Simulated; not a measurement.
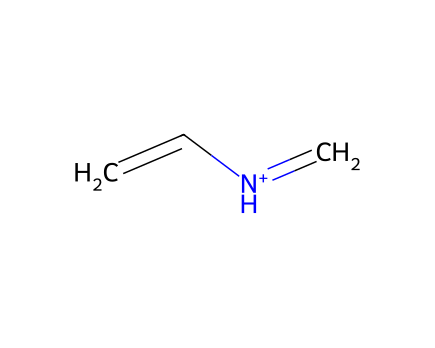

Structural formula above. The species has charge +1 and is a spin singlet. The geometry was computed by an optimisation with PBE0-D4/def2-TZVP. No frequency run is at hand to confirm it as a minimum.

Describe the 3D structure.

It has 10 atoms: 3 carbon, 6 hydrogen and 1 nitrogen (C3H6N(+)). Its SMILES string is `C=C[NH+]=C`. It has no ring. Among its groups: alkene. The point group is Cs. All atoms lie on one plane. Coordination: 3 C trigonal planar; 1 N trigonal planar.

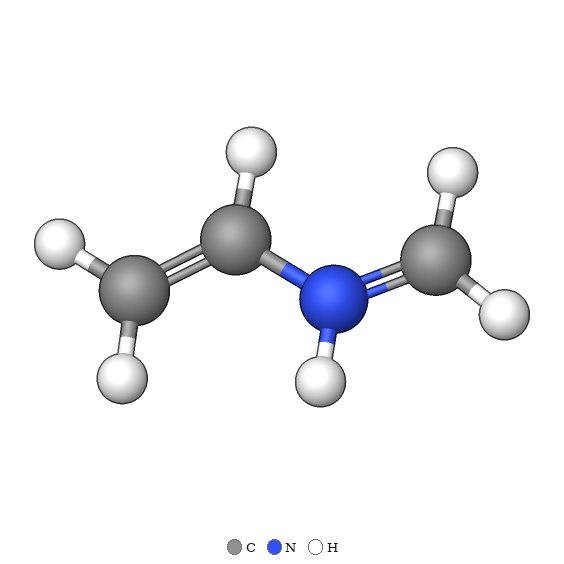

Timing: the PBE0-D4/def2-TZVP relaxation behind this (10 atoms in its input) took 17 s (wall time) on 2 threads of Arm Neoverse V2. The host was shared, so the time is rough. The program was a development build.
